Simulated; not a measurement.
**H4OSi (SMILES O[SiH3]): density, localisation and related maps**

Input file:

```
crystal:
  periodic: [false, false, false]
  atoms:
    - { symbol: O, position_ang: [0.60987, -0.98223, 0.39855] }
    - { symbol: Si, position_ang: [-0.0571, 0.37443, -0.19755] }
    - { symbol: H, position_ang: [0.10661, -1.62242, 0.89184] }
    - { symbol: H, position_ang: [-1.13174, 0.04363, -1.13493] }
    - { symbol: H, position_ang: [1.08415, 1.00003, -0.84517] }
    - { symbol: H, position_ang: [-0.61179, 1.18655, 0.88727] }
basis:
  gaussian: { orbitals: def2-SVP }
hamiltonian:
  xc: b3lyp
  dispersion: d4
relax:
  f_tol: 0.015
  max_steps: 40
output:
  orbitals: {}
```

Run with:

```sh
dft run input.yaml --threads 1 --pin off --max-ram 2048MiB --backend cpu --events-out ev --progress --plain --runs-dir out
```

The fields are those of the relaxed geometry.

The calculation used RKS B3LYP-D4/def2-SVP.

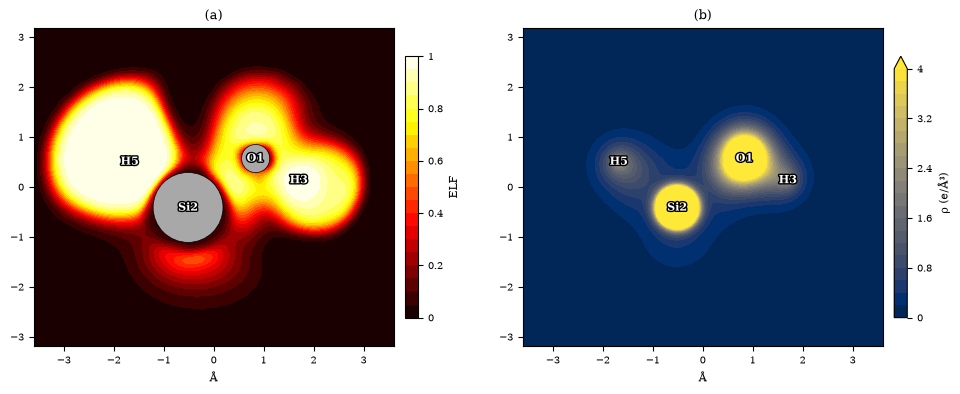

Figure 1. (a) electron localisation function; (b) total electron density on the plane of atoms O1, Si2 and H5. Grey discs cover the atomic cores in the ELF map.

Question: What does the map show?

Answer:
- The section cuts through O, Si and H sites.
- Si–O (1.67 Å): the density is about 1.1 e/Å³ at the midpoint; the ELF peaks at about 0.85 between the atoms (a polar covalent bond).
- O–H (0.96 Å): ρ at the midpoint is about 3.6 e/Å³; the ELF climbs to about 1 towards the hydrogen, as it does in any bond to H (an ordinary covalent bond to hydrogen).
- Si–H (1.49 Å): ρ at the midpoint is about 0.79 e/Å³; the ELF climbs to about 1 towards the hydrogen.
- The ELF also peaks beside O1, away from the bonds: lone-pair regions.

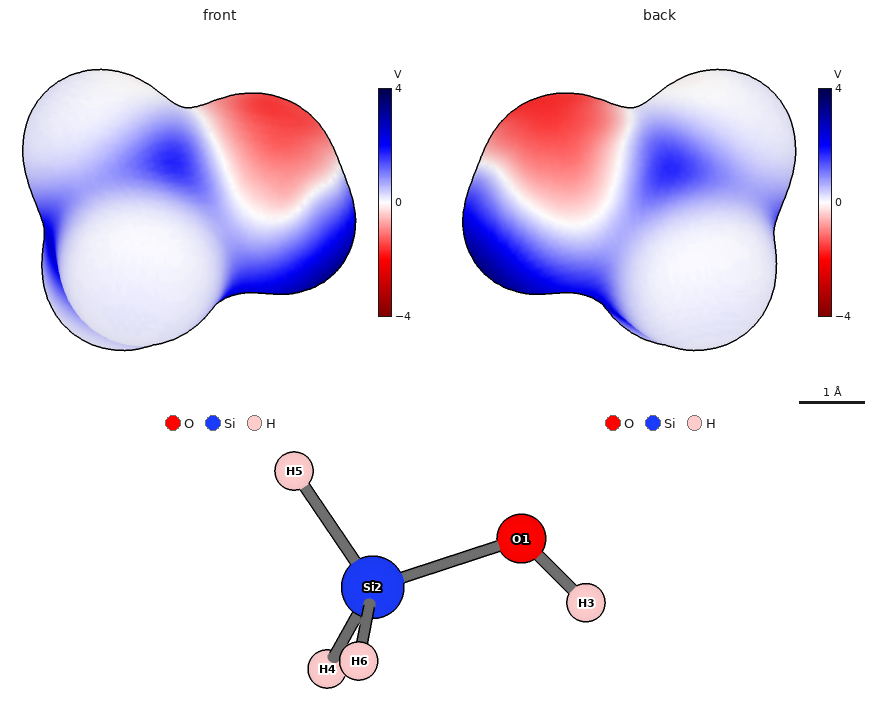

Figure 2. The electrostatic potential painted on the density surface at 0.004 e/bohr³, seen from the front and from behind; the colour scale runs from red (negative) to blue (positive). The bare structure is drawn below in the same view.

Question: Describe the electrostatic potential map.

Answer: The most negative region (about −1.6 V, or −37 kcal/mol for a unit charge) lies over O1, the most positive (about +3.3 V, or +76 kcal/mol for a unit charge) over H3. O1 is a likely acceptor of a hydrogen bond.

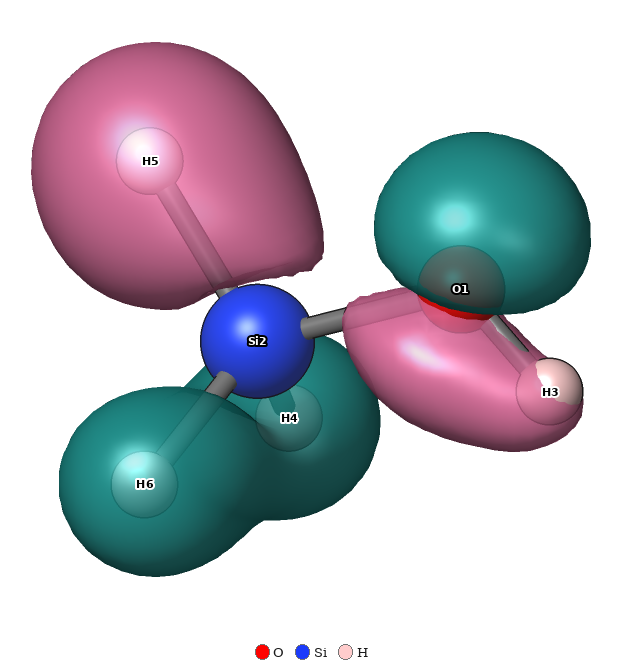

Figure 3. The HOMO−1 at ±0.15 Å⁻³ᐟ² (teal and pink are the two phases), seen at a tilt.

Question: Describe this orbital and give its energy.

Answer: By Hirshfeld shares it lies mainly on O1 (about 30 %), Si2 (about 30 %), H5 (about 20 %), H4 (about 10 %) and H6 (about 10 %). Its energy is −8.94 eV.

The B3LYP-D4/def2-SVP relaxation behind this (6 atoms in its input) took 5.7 s (wall time) on one thread (processor not recorded). The program was a development build.
